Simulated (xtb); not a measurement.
# GFN1-xTB run of CH7OPSi (SMILES OC[SiH2]P)

Wanted: a single-point energy of CH7OPSi. 

Program for the calculation: xtb 6.7.1.

2 further runs of the same task are left out: 2 set aside as unsound or not needed.

## Step 1: Starting point

The species is CH7OPSi (11 atoms), meant as a singlet with charge 0. As SMILES, `OC[SiH2]P`. The coordinates come from a GFN2-xTB relaxation. This is one conformer, not always the lowest.

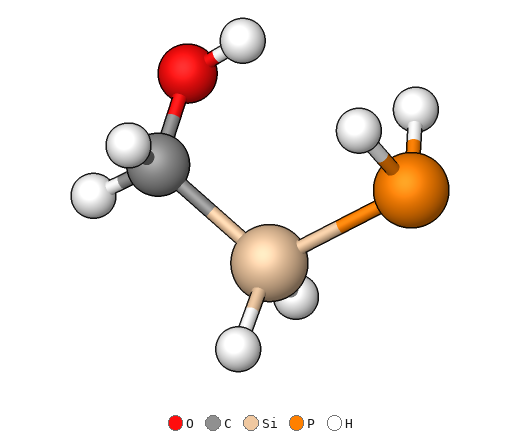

Viewed from a chosen angle; oxygen red, carbon grey, silicon light orange, phosphorus orange, hydrogen white.

## Step 2: The energy at GFN1-xTB

Input file xtb.inp:

```
$scc
   guess=goedecker
$end
```

Input file geom.xyz:

```xyz
11

O     -1.590000     0.768290    -0.509910
C     -0.532390     1.099830     0.374650
Si     0.459240    -0.460690     0.915740
P      1.177820    -1.601710    -0.883110
H     -1.214050     0.389590    -1.313130
H      0.117290     1.859980    -0.080490
H     -1.015280     1.565330     1.234530
H      1.629080    -0.033410     1.686390
H     -0.412610    -1.353570     1.679140
H     -0.077630    -1.751010    -1.450630
H      1.458530    -0.482640    -1.653170
```

Run with:

```sh
xtb geom.xyz --gfn1 -I xtb.inp | tee run.log
```

The program printed:

```text
* xtb version 6.7.1
[...]
[WARNING] Please study the warnings concerning your input carefully
-1- prog_main_parseArguments: The use of '--gfn1' is discouraged, please use '--gfn 1' next time
########################################################################
[...]
          :  # basis functions                  42          :
[...]
          :  # electrons                        26          :
[...]
          :  Hamiltonian                  GFN1-xTB          :
[...]
          :  net charge                          0          :
          :  unpaired electrons                  0          :
[...]
   *** convergence criteria satisfied after 10 iterations ***
[...]
         ::                     SUMMARY                     ::
         :::::::::::::::::::::::::::::::::::::::::::::::::::::
         :: total energy             -15.064679628634 Eh    ::
         :: gradient norm              0.035043388169 Eh/a0 ::
         :: HOMO-LUMO gap              5.301567288902 eV    ::
         ::.................................................::
         :: SCC energy               -15.173690898466 Eh    ::
         :: -> electrostatic           0.044609858982 Eh    ::
         :: repulsion energy           0.112998103750 Eh    ::
         :: dispersion energy         -0.003986833918 Eh    ::
         :: halogen bond corr.         0.000000000000 Eh    ::
         :: add. restraining           0.000000000000 Eh    ::
         :: total charge              -0.000000000000 e     ::
         :::::::::::::::::::::::::::::::::::::::::::::::::::::
[...]
        13        2.0000           -0.4007800             -10.9058 (HOMO)
        14                         -0.2059510              -5.6042 (LUMO)
[...]
     #   Z sym  total        # sym  WBO       # sym  WBO       # sym  WBO
 ---------------------------------------------------------------------------
     1   8 O    1.944 --     2 C    0.925     5 H    0.882
     2   6 C    3.865 --     3 Si   0.987     7 H    0.941     6 H    0.939
                             1 O    0.925
     3  14 Si   4.327 --     4 P    1.176     2 C    0.987     9 H    0.924
                             8 H    0.924
     4  15 P    3.141 --     3 Si   1.176    11 H    0.931    10 H    0.926
     5   1 H    0.908 --     1 O    0.882
     6   1 H    1.012 --     2 C    0.939
     7   1 H    1.013 --     2 C    0.941
     8   1 H    0.990 --     3 Si   0.924
     9   1 H    0.992 --     3 Si   0.924
    10   1 H    1.004 --     4 P    0.926
    11   1 H    1.003 --     4 P    0.931
[...]
          | TOTAL ENERGY              -15.064679628634 Eh   |
          | GRADIENT NORM               0.035043388169 Eh/α |
          | HOMO-LUMO GAP               5.301567288902 eV   |
           -------------------------------------------------
[...]
```

Standard error:

```text
normal termination of xtb
```

Wall time 0.14 s (1 thread of Intel Xeon at 2.50GHz (Skylake/Cascade Lake), shared host).

## Step 3: Results

At GFN1-xTB:

| quantity | value |
| --- | --- |
| total energy | -15.06468 Eh |
| dipole moment | 1.72 D |
| HOMO energy | -10.91 eV |
| LUMO energy | -5.60 eV |
| HOMO–LUMO gap | 5.30 eV |
| dispersion energy | -10.47 kJ/mol |
